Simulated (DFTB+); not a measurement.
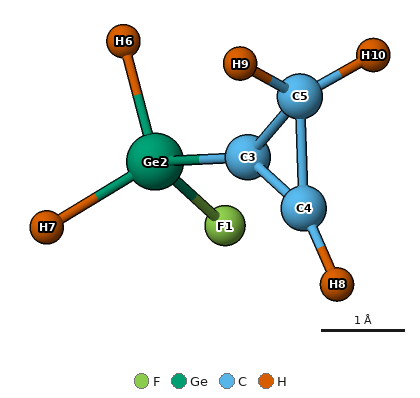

Figure 1. The structure as given in the input (ball-and-stick view, seen at a tilt; atoms are numbered from 1 in the order of the input). Sticks mark near contacts.

Energy and gradient calculation, with input and output: C3H5FGe

System: C3H5FGe, SMILES [F][GeH2][C]1=CC1.
Method: GFN1-xTB, R-SCC, dispersion built in (DFTB+ 25.1).

The geometry: force field.

Input (dftb_in.hsd):
```
Geometry = xyzFormat {
  <<< "geo.xyz"
}
Hamiltonian = xTB {
  Method = "GFN1-xTB"
  MaxSCCIterations = 100
  Mixer = Broyden {}
}
Analysis = {
  PrintForces = Yes
}
Options = {
  WriteResultsTag = Yes
}
InputVersion = 25.1
```

File geo.xyz:
```
10

F     -1.530700     1.486400     1.808600
Ge     0.043500     1.026800     1.364300
C     -0.064500    -0.172900    -0.140700
C     -0.409200    -1.405800    -0.730000
C      0.304600    -0.514800    -1.461700
H      0.887400     2.289000     0.977000
H      0.732200     0.314500     2.575100
H     -0.988200    -2.335400    -0.669600
H      1.361300    -0.808200    -1.533000
H     -0.253300     0.069300    -2.187000
```

Machine: 1 thread of Intel Xeon @ 2.90GHz (Ice Lake), 32 GiB of memory available, shared host.

Launch command:
```bash
dftb+ > output.log
```

Output:
```
|  DFTB+ development version (commit: a23bfb2)

Reading input file 'dftb_in.hsd'
Parser version: 14

--------------------------------------------------------------------------------

Processed input in HSD format written to 'dftb_pin.hsd'

Starting initialization...
--------------------------------------------------------------------------------
OpenMP threads:              1
Chosen random seed:          1865717376
Current stacksize:           unlimited
Mode:                        Static calculation
Self consistent charges:     Yes
SCC-tolerance:                 0.100000E-04
Max. scc iterations:                    100
Shell resolved Hubbard:      Yes
Spin polarisation:           No
Nr. of up electrons:            14.000000
Nr. of down electrons:          14.000000
Periodic boundaries:         No
Electronic solver:           Relatively robust
Mixer:                       Broyden mixer
Mixing parameter:                  0.200000
Nr. of chrg. vec. in memory:            100
Max. SCC-cycles:                        100
tblite library version:      0.3.0
-> parametrization:          GFN1-xTB
-> repulsion:                Yes
-> dispersion:               Yes
-> halogen bonding:          Yes
-> electrostatics:           Yes
   -> isotropic:             Yes
   -> anisotropic:           No
   -> third-order:           Yes
Electronic temperature:              0.950045E-03 H      0.258520E-01 eV
Initial charges:             Set automatically (system chrg:   0.000E+00)
Included shells:             F:  s, p
                            Ge:  s, p, d
                             C:  s, p
                             H:  s, s2
Extra options:
                             Mulliken analysis
                             Force calculation
Force type                   original

--------------------------------------------------------------------------------

***  Geometry step: 0

 iSCC Total electronic   Diff electronic      SCC error
    1   -0.15559563E+02    0.00000000E+00    0.11130976E+01
    2   -0.15846121E+02   -0.15559563E+02    0.81766096E+00
    3   -0.15810307E+02   -0.28655731E+00    0.53274792E+00
    4   -0.15831953E+02    0.35813446E-01    0.29928034E+00
    5   -0.15869013E+02   -0.21645829E-01    0.14871690E+00
    6   -0.15881868E+02   -0.37059639E-01    0.36211813E-01
    7   -0.15882310E+02   -0.12854744E-01    0.21896000E-01
    8   -0.15882401E+02   -0.44272135E-03    0.11925640E-01
    9   -0.15882456E+02   -0.90470568E-04    0.46285525E-02
   10   -0.15882460E+02   -0.55179365E-04    0.22021181E-02
   11   -0.15882462E+02   -0.44212440E-05    0.42171997E-03
   12   -0.15882462E+02   -0.15350385E-05    0.70432275E-04
   13   -0.15882462E+02   -0.47735050E-07    0.41288023E-04
   14   -0.15882462E+02   -0.67754335E-09    0.11303567E-04
   15   -0.15882462E+02   -0.81483265E-09    0.60493495E-05

Total Energy:                      -15.7185863981 H         -427.7245 eV
Extrapolated to 0K:                -15.7185863981 H         -427.7245 eV
Total Mermin free energy:          -15.7185863981 H         -427.7245 eV
Force related energy:              -15.7185863981 H         -427.7245 eV

--------------------------------------------------------------------------------
--------------------------------------------------------------------------------
SCC                                    +       0.01 ( 65.2%)       0.01 ( 68.4%)
--------------------------------------------------------------------------------
Missing                                +       0.01 ( 34.8%)       0.01 ( 31.6%)
Total                                  =       0.02 (100.0%)       0.02 (100.0%)
--------------------------------------------------------------------------------
```

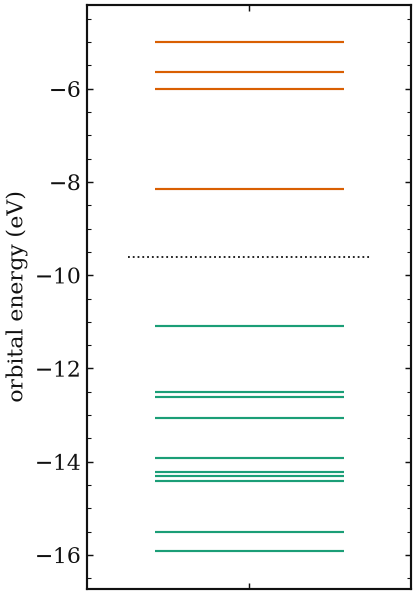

Figure 2. Orbital energies near the frontier; the dotted line parts filled from empty levels, and levels within 0.02 eV of each other stand side by side. Highest filled −11.09 eV, lowest empty −8.15 eV, 2.94 eV apart.

Results in brief:

- outcome: converged
- Mermin free energy: −15.718586 hartree
- basis functions: 35
- largest force: 7.559 eV/Å
- HOMO: −11.09 eV
- LUMO: −8.15 eV
- dipole moment: 2.08 D
- peak memory: 0.069 GiB

Notes:

Settings noted for this run: mixer.

Time and hardware: the DFTB+ run behind this (10 atoms in its input) took 0.06 s on one thread of Intel Xeon Platinum 8375C (Ice Lake). The machine was shared with other jobs.
